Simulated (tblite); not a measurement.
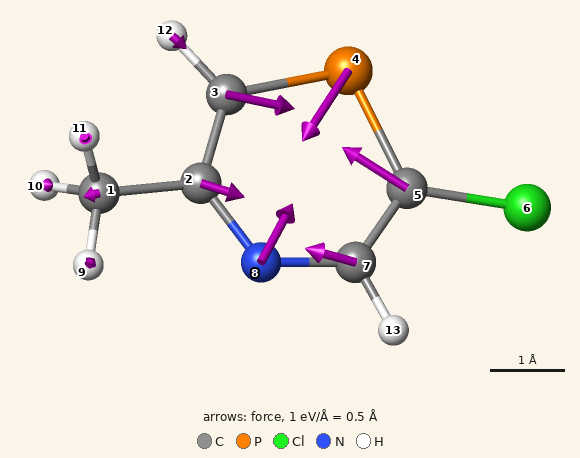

Starting geometry of C$_{5}$H$_{5}$ClNP with the computed forces as purple arrows. The picture is a ball-and-stick view, seen at a tilt.

Computed with GFN2-xTB geometry optimisation, gas phase (tblite). 

### What follows when this structure is relaxed?

It isn't relaxed: the largest force vector, on P4, is 2.67 eV/Å. The final displacements follow the starting forces only in part (cosine between the two patterns 0.68). The largest move after the best rigid fit is that of C5, 0.10 Å. By element the largest moves are C 0.10 Å, Cl 0.10 Å, H 0.08 Å, P 0.07 Å, N 0.02 Å. Some distances before and after: C3–P4 1.836 → 1.731 Å, P4–C5 1.835 → 1.745 Å, C7–N8 1.360 → 1.317 Å, C2–N8 1.364 → 1.326 Å. Among the angles between lasting bonds that change: C5–C7–N8 129.1° → 126.0°, P4–C5–C7 121.5° → 124.5°, N8–C7–H13 112.3° → 114.9°. The energy falls by 0.380 eV in 17 geometry steps.

The GFN2-xTB geometry optimisation behind this (13 atoms in its input) took 0.13 s of wall time on one thread of Arm Neoverse V1, with a peak memory of 0.18 GiB. The host was shared with other jobs, which can slow a run.
